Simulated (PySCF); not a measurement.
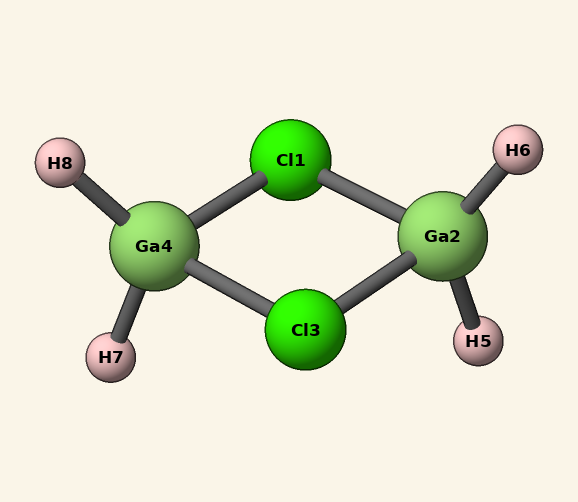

The questions are on isotropic NMR shieldings of the H atoms. Geometry: a frame of a GFN2-xTB molecular-dynamics simulation, not a minimum. Properties computed with GIAO PBE0/pcSseg-1 NMR shielding, non-relativistic, gas phase (PySCF 2.14.0).

Q: Which H atom is the most shielded (lowest chemical shift)?

A: H6 (25.15 ppm).

Q: Which H atom is the least shielded (highest chemical shift)?

A: H5 (24.10 ppm).

Q: How wide is the range of H shifts?

A: 1.05 ppm.

Give the isotropic NMR shieldings of the H atoms atom by atom.

| atom | σ (ppm) |
| --- | --- |
| H5 | 24.10 |
| H6 | 25.15 |
| H7 | 25.13 |
| H8 | 24.88 |

Cost: the PBE0/pcSseg-1 NMR shielding run behind this (8 atoms in its input) needed 34 s on one thread (processor not recorded).
